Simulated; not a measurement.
# Scatterers in a linear Os chain, part 2 of 4

Aim: how strongly do single defects scatter electrons in this chain?

DFT PBE, plane waves, PAW; relaxation of a chain's period (the session's first sound run).

So far. Step 2 (Relaxing the period): The cell's length comes to 2.243 Å with no moment. That is -16 % against the start, more than a small adjustment.

### 3. Bands of the perfect wire

This step: DFT PBE, plane waves, PAW; channels and complex bands of a perfect chain.

At the relaxed period the Bloch states of the perfect chain are found at each energy: those that move forward count the open channels, and those that decay describe how a disturbance dies away inside the wire itself. An energy step of 0.035 eV is under the 0.039 eV that the program asks for its thermal average at 300 K.

File input.yaml:

```yaml
crystal:
  lattice:
    - [7.5, 0.0, 0.0]
    - [0.0, 7.5, 0.0]
    - [0.0, 0.0, 2.2431774814]
  atoms:
    - { symbol: Os, position: [0.5, 0.5, 0.0] }
kpoints:
  mp_grid: { grid: [1, 1, 36] }
scf:
  occupations: { method: fermi_dirac, width: 0.05 }
hamiltonian:
  xc: pbe
output:
  transmission:
    e_range: [-2, 2]
    de: 0.035
    kmesh: [1, 1]
    reduced_basis: true
    leads: [[0, 0]]
```

Command:

```console
$ dft run input.yaml --threads 4 --pin off --max-ram 8192MiB --backend cpu --events-out ev --progress --plain --runs-dir out
```

Numbers of over 12 decimals in the logs are rounded to 6 here.

The program printed:

```text
[...]
Crystal: 1 atoms, lattice volume = 126.179 Å³
Basis set: ecut = 420 eV, 2463 PW (Γ)
Bands: 12, of which v1, the nominal top of the filled ones, is band 8 counted from 1 (7 counted from 0)
Symmetry: 16 space group operations
[...]
k-points: 19 of 36
[...]
SCF iter   1: F=—  HF=-11379.620813 eV  |F-HF|=—  |Δ(HF+E_count)|=         —  Δρ=1.15e-2  dr2=1.16e-1  ethr=1.77e-3  ⟨swp⟩=6.1  Hψ=1392  notcnv=0
[...]
SCF iter   7: F=-11379.592743 eV  HF=-11379.592743 eV  |F-HF|=1.71e-8  |Δ(HF+E_count)|=   7.22e-8  Δρ=5.20e-6  dr2=2.67e-8  ethr=6.25e-10  ⟨swp⟩=3.5  Hψ=768  notcnv=0
SCF 1 converged in 7 iterations: F = -11379.592743 eV  dr2 = 2.67e-8
[...]
transmission: 3 of 18 steps passed
transmission: 6 of 18 steps passed
[...]
transmission: 18 of 18 steps passed
SCF converged after 7 iterations
Free energy (F): -11379.592743 eV
[...]
Internal energy: -11379.571147 eV  (E = F + TS)
E sigma→0 (E₀):  -11379.581945 eV
Entropy (-TS):   -0.021596 eV (-21.596 meV/atom)
Fermi energy:    -1.927752 eV
[...]
--- Band table (eV; the first three rows and the last of 19) ---
  k-point 0: bands = [... 4 lower, -8.7759, -4.2643, -3.4230, -3.4139, 0.7450, 0.7450, 1.5627, 1.5627]
  k-point 1: bands = [... 4 lower, -8.6979, -4.2451, -3.4107, -3.4016, 0.5764, 0.5764, 1.6739, 1.6739]
  k-point 2: bands = [... 4 lower, -8.4653, -4.1877, -3.3739, -3.3650, 0.1964, 0.1964, 1.8912, 1.8912]
  k-point 18: bands = [... 4 lower, -6.2839, -6.2839, -1.4748, -1.4737, -0.4362, 3.8701, 8.2979, 8.2979]
--- Transmission ---
  basis      : 497 plane waves across, 3 finite elements along
  points     : 1, standing for a mesh of 1 x 1
  filling    : by the input's occupations and mesh, since the crystals that have channels conduct as metals do. If one of these is a semiconductor, that mesh has misplaced its level
  energies   : 115 from -2.000000 to 1.990000 eV about the Fermi level, 0.035000 eV apart; the leads are filled to 0.000000 eV, and channels, transmission and decay are at -0.005000 eV
  crystal 0  : Os1, at the sites [0, 0], period 2.2432 Å: whole cells are its period
    offset         : up to 0.0000 Å between an atom of the period and one for which it stands
    filled         : 28.5 meV under the level at which it is neutral
    channels       : 6.000000e0 a spin
    conductance    : 8.2646e14 S/m² at 300 K; may be off by some 0.0 % by where its bands' edges are placed, 0.0 % from the distance to neutral
```

Elapsed: 5 s, on 4 threads of Intel Xeon Platinum 8488C (Sapphire Rapids), shared host; peak memory 0.5 GiB.

Reading the cycles: dr2 is the Hartree energy of the density residual (eV), the measure of convergence; HF is the Harris–Foulkes estimate of the energy, which meets the free energy F at convergence.

This step gave:

| Property | Result |
| --- | --- |
| energy at zero smearing | -11379.5819 eV |
| channels at the energy nearest the Fermi level, one spin | 6 |
| conductance of the lead as this run defines it | 6.000 G₀ |
| band gap | 0 eV |

The open channels of the lead, one spin by energy, zero at the Fermi level:

```tsv
energy (eV)	open channels of the lead, one spin
-2.0000	4
-1.7550	4
-1.5100	4
-1.2650	6
-0.9850	6
-0.7400	6
-0.4950	6
-0.2500	6
-0.0050	6
0.2400	6
0.4850	4
0.7650	4
1.0100	4
1.2550	4
1.5000	3
1.7450	3
```

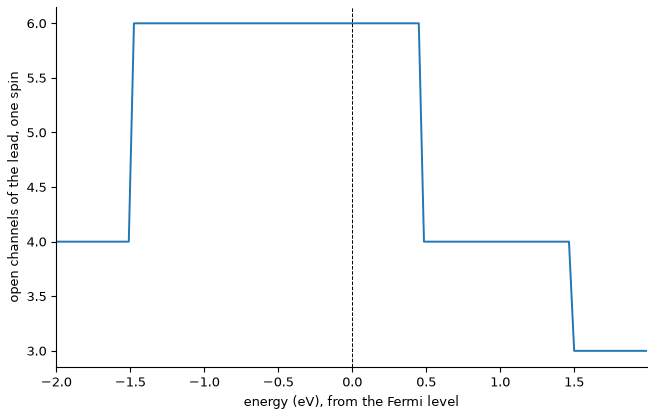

Open channels of the lead, one spin, plotted against energy.

The slowest values at each energy, most degenerate partners merged, listed up to 1.5 1/Å. Table of Im kz of the slowest decaying states by energy, zero at the Fermi level:

```tsv
energy (eV)	decay 1 (Å⁻¹)	decay 2 (Å⁻¹)	decay 3 (Å⁻¹)	decay 4 (Å⁻¹)
-2.000	0.485	0.490	1.30	1.35
-1.510	0.0848	0.108	1.25	1.31
-0.985	1.19	1.25	1.41	-
-0.495	1.13	1.20	1.36	-
-0.005	1.08	1.14	1.31	1.48
0.485	0.101	0.103	1.01	1.08
1.010	0.403	0.403	0.943	1.02
1.500	0.0313	0.525	0.525	0.873
```

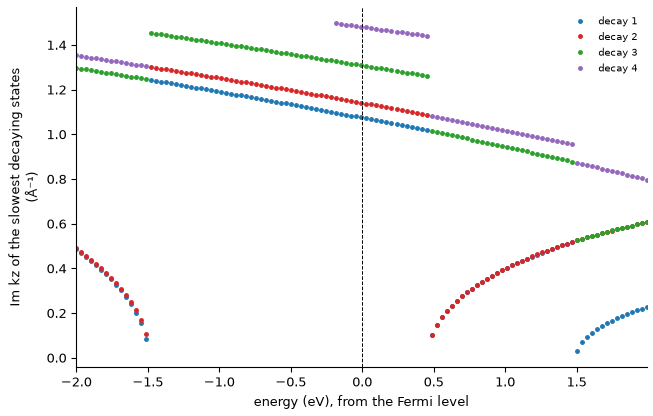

Im kz of the slowest decaying states against energy.

By hand: the program gives 8.2646 × 10^14 S/m² over the cell's cross-section of 56.25 Å² = 5.625 × 10^-19 m², so one cell conducts 4.649 × 10^-4 S. Divided by G0 = 2e²/h = 7.748 × 10^-5 S this is 6.00 G0, a resistance of 2.15 kΩ.

At the computed energy nearest the Fermi level there are 6 channels a spin, and the thermal average gives 6.00 G₀.

### 4. Relaxation of the scattering region

This step: DFT PBE, plane waves, PAW; relaxation of a junction in a chain, ends held.

System of this step: linear Os chain, one Os replaced by Bi. The cell holds 12 atoms: 11 Os and 1 Bi. Its edges and angles: a = 7.500 Å, b = 7.500 Å, c = 26.990 Å, α = 90.0°, β = 90.0°, γ = 90.0°. Regions: held atoms, 7 atoms (7 Os); free atoms, 5 atoms (4 Os and 1 Bi). Vacuum lies along a and b. The structure's axis is c.

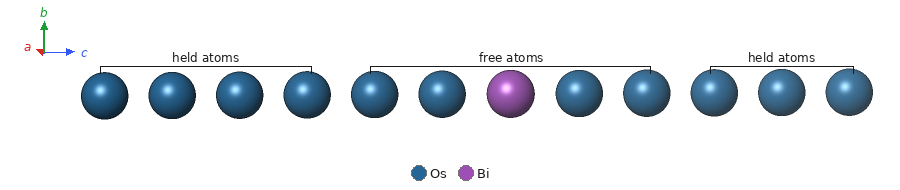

The cell of this step (osmium blue, bismuth purple).

5 atoms at the defect are free to relax, while 7 stay where the perfect chain has them, so that the ends still repeat as a lead.

File input.yaml:

```yaml
crystal:
  lattice:
    - [7.5, 0.0, 0.0]
    - [0.0, 7.5, 0.0]
    - [0.0, 0.0, 26.9901297762]
  atoms:
    - { symbol: Os, position: [0.5, 0.5, 0.0] }
    - { symbol: Os, position: [0.5, 0.5, 0.08311103] }
    - { symbol: Os, position: [0.5, 0.5, 0.16622206] }
    - { symbol: Os, position: [0.5, 0.5, 0.24933309] }
    - { symbol: Os, position: [0.5, 0.5, 0.332444119] }
    - { symbol: Os, position: [0.5, 0.5, 0.415555149] }
    - { symbol: Bi, position: [0.5, 0.5, 0.5] }
    - { symbol: Os, position: [0.5, 0.5, 0.584444851] }
    - { symbol: Os, position: [0.5, 0.5, 0.667555881] }
    - { symbol: Os, position: [0.5, 0.5, 0.75066691] }
    - { symbol: Os, position: [0.5, 0.5, 0.83377794] }
    - { symbol: Os, position: [0.5, 0.5, 0.91688897] }
kpoints:
  mp_grid: { grid: [1, 1, 3] }
scf:
  occupations: { method: fermi_dirac, width: 0.05 }
hamiltonian:
  xc: pbe
relax:
  constraints: [{ sites: [0, 1, 2, 3, 9, 10, 11] }]
  f_tol: 0.03
  max_steps: 40
```

The program printed:

```text
[...]
Crystal: 12 atoms, lattice volume = 1518.195 Å³
Basis set: ecut = 420 eV, 29651 PW (Γ), exchange–correlation on 108×108×384 points (8 copies of the dense FFT grid, shifted against one another)
Bands: 115, of which v1, the nominal top of the filled ones, is band 96 counted from 1 (95 counted from 0)
Symmetry: 16 space group operations
[...]
k-points: 2 of 3
[...]
SCF iter   1: F=—  HF=-137568.711506 eV  |F-HF|=—  |Δ(HF+E_count)|=         —  Δρ=1.30e-2  dr2=8.02e0  ethr=1.77e-3  ⟨swp⟩=7.0  Hψ=945  notcnv=0
[...]
SCF iter   8: F=-137568.428671 eV  HF=-137568.428689 eV  |F-HF|=1.83e-5  |Δ(HF+E_count)|=   4.44e-7  Δρ=1.91e-5  dr2=2.07e-5  ethr=1.18e-8  ⟨swp⟩=4.0  Hψ=788  notcnv=0
SCF 1 converged in 8 iterations: F = -137568.428671 eV  dr2 = 2.07e-5
[...]
relax step   1: F+E_penalty+E_count = -137568.42867068 eV  Δ(F+E_penalty+E_count) = +0.000e0 eV  max|allowed force component| = 7.718e0 eV/Å  Δτ_max = 0.0000 Å  (8 SCF iters, dr2 threshold 2.25e-5 eV, accepted)
[...]
SCF iter   1: F=—  HF=-137570.221836 eV  |F-HF|=—  |Δ(HF+E_count)|=         —  Δρ=1.47e-2  dr2=2.05e1  ethr=3.10e-3  ⟨swp⟩=5.5  Hψ=614  notcnv=0
[...]
SCF iter   7: F=-137569.844424 eV  HF=-137569.844452 eV  |F-HF|=2.78e-5  |Δ(HF+E_count)|=   1.91e-5  Δρ=3.88e-5  dr2=4.35e-5  ethr=5.24e-8  ⟨swp⟩=4.0  Hψ=774  notcnv=0
SCF 2 converged in 7 iterations: F = -137569.844424 eV  dr2 = 4.35e-5
relax step   2: F+E_penalty+E_count = -137569.84442401 eV  Δ(F+E_penalty+E_count) = -1.416e0 eV  max|allowed force component| = 9.564e-1 eV/Å  Δτ_max = 0.1984 Å  (7 SCF iters, dr2 threshold 1.00e-4 eV, accepted)
SCF iter   1: F=—  HF=-137569.860790 eV  |F-HF|=—  |Δ(HF+E_count)|=         —  Δρ=1.13e-3  dr2=4.11e-2  ethr=2.03e-3  ⟨swp⟩=2.0  Hψ=302  notcnv=0  defer=1
[...]
SCF iter   6: F=-137569.859511 eV  HF=-137569.859519 eV  |F-HF|=8.92e-6  |Δ(HF+E_count)|=   9.54e-6  Δρ=1.82e-5  dr2=1.13e-5  ethr=2.99e-8  ⟨swp⟩=3.0  Hψ=806  notcnv=0
SCF 3 converged in 6 iterations: F = -137569.859511 eV  dr2 = 1.13e-5
relax step   3: F+E_penalty+E_count = -137569.85951056 eV  Δ(F+E_penalty+E_count) = -1.509e-2 eV  max|allowed force component| = 3.920e-1 eV/Å  Δτ_max = 0.0286 Å  (6 SCF iters, dr2 threshold 5.72e-5 eV, accepted)
[...]
relax step   4: F+E_penalty+E_count = -137569.86274291 eV  Δ(F+E_penalty+E_count) = -3.232e-3 eV  max|allowed force component| = 1.401e-2 eV/Å  Δτ_max = 0.0091 Å  (5 SCF iters, dr2 threshold 9.60e-6 eV, accepted)
[...]
SCF iter   6: F=-137569.862750 eV  HF=-137569.862750 eV  |F-HF|=1.48e-8  |Δ(HF+E_count)|=   4.45e-9  Δρ=5.80e-7  dr2=1.61e-8  ethr=5.24e-11  ⟨swp⟩=4.0  Hψ=536  notcnv=0
SCF 5 converged in 6 iterations: F = -137569.862750 eV  dr2 = 1.61e-8
relax step   5: F+E_penalty+E_count = -137569.86275042 eV  Δ(F+E_penalty+E_count) = -7.510e-6 eV  max|allowed force component| = 1.288e-2 eV/Å  Δτ_max = 0.0000 Å  (6 SCF iters, accepted)
SCF converged after 6 iterations
Free energy (F): -137569.862750 eV
[...]
Internal energy: -137569.676842 eV  (E = F + TS)
E sigma→0 (E₀):  -137569.769796 eV
Entropy (-TS):   -0.185909 eV (-15.492 meV/atom)
Fermi energy:    -1.762237 eV
[...]
--- Forces (eV/Å), atoms counted from 1 ---
  atom   1  Os     0.00000000    -0.00000000     0.00000000
  atom   2  Os     0.00000000     0.00000000     0.54430992
  atom   3  Os     0.00000000     0.00000000    -1.47895763
  atom   4  Os     0.00000000     0.00000000    -0.94746906
  atom   5  Os     0.00000000     0.00000000     0.00197440
  atom   6  Os     0.00000000     0.00000000    -0.01287686
  atom   7  Bi     0.00000000     0.00000000     0.00000000
  atom   8  Os     0.00000000     0.00000000     0.01287686
  atom   9  Os     0.00000000     0.00000000    -0.00197440
  atom  10  Os     0.00000000     0.00000000     0.94746906
  atom  11  Os     0.00000000     0.00000000     1.47895763
  atom  12  Os     0.00000000     0.00000000    -0.54430992
  max |Σ_I F_I| component: 5.18e-26 eV/Å
--- Relaxed structure (5 steps of the walk, 5 accepted, 0 SCFs on fresh bases) ---
  F+E_penalty+E_count = -137569.86275042 eV   max|allowed force component| = 1.288e-2 eV/Å
  atoms:
    - { symbol: Os, position: [0.5, 0.5, 0.0] }
    - { symbol: Os, position: [0.5, 0.5, 0.083111] }
    - { symbol: Os, position: [0.5, 0.5, 0.166222] }
    - { symbol: Os, position: [0.5, 0.5, 0.249333] }
    - { symbol: Os, position: [0.5, 0.5, 0.329267] }
    - { symbol: Os, position: [0.5, 0.5, 0.408180] }
    - { symbol: Bi, position: [0.5, 0.5, 0.500000] }
    - { symbol: Os, position: [0.5, 0.5, 0.591820] }
    - { symbol: Os, position: [0.5, 0.5, 0.670733] }
    - { symbol: Os, position: [0.5, 0.5, 0.750667] }
    - { symbol: Os, position: [0.5, 0.5, 0.833778] }
    - { symbol: Os, position: [0.5, 0.5, 0.916889] }
```

The job ended after 15 s (4 threads; peak memory 2 GiB; 57 s of CPU time).

Relaxation path:

```tsv
step	energy less that of the first step (eV)	largest force component (eV/Å)
1	0.0000	7.7177
2	-1.4158	0.9564
3	-1.4308	0.3920
4	-1.4341	0.0140
5	-1.4341	0.0129
```

The run keeps the 16 symmetry operations that it works with, so distortions that break them were not tested.

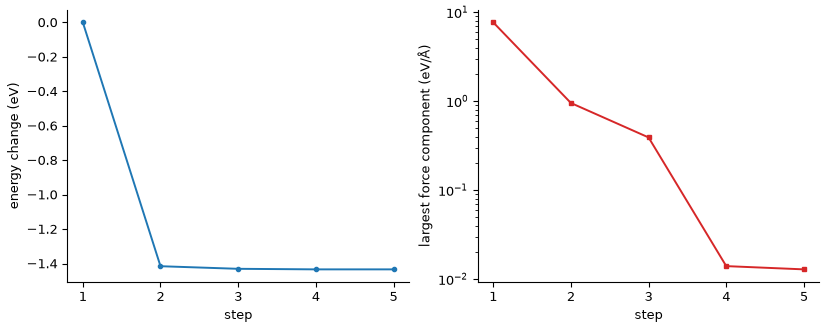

Energy and largest force along the relaxation.

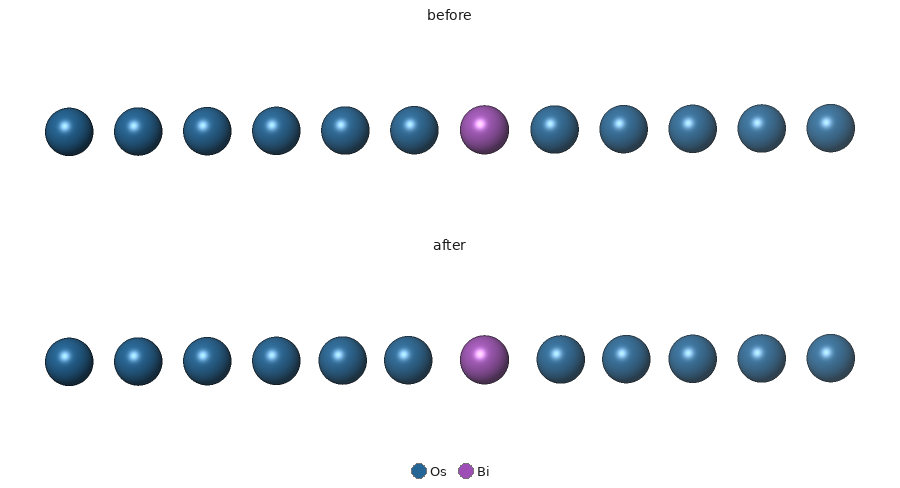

Before and after, at one scale.

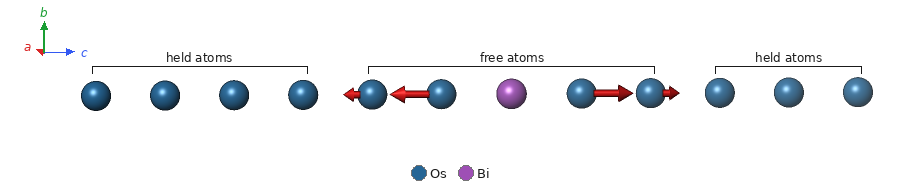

Displacements in the relaxation, exaggerated; the longest in the cell stands for 0.20 Å.

The atoms that moved most (Å):

```tsv
atom	dx	dy	dz	length
Os6	0.000	0.000	-0.199	0.199
Os8	0.000	0.000	0.199	0.199
Os5	0.000	0.000	-0.086	0.086
Os9	0.000	0.000	0.086	0.086
```

Numbers from this step:

```yaml
energy_at_zero_smearing: -137569.7698 eV
```

The largest force component on a free atom ends at 0.013 eV/Å, under the limit of 0.03. Bi ends nearest to Os at 2.48 Å and Os at 2.48 Å.

(Part 2 of 4 ends here.)

[Logs are printed without paths, hosts, clocks, repeated set-up lines and the standing remarks that a program may print on its own settings, such as how far it seeks lower states.]

[Hosts, paths, dates, database ids (printed as entryN), source tags and the programs' standing remarks are cut or masked in the printed files.]
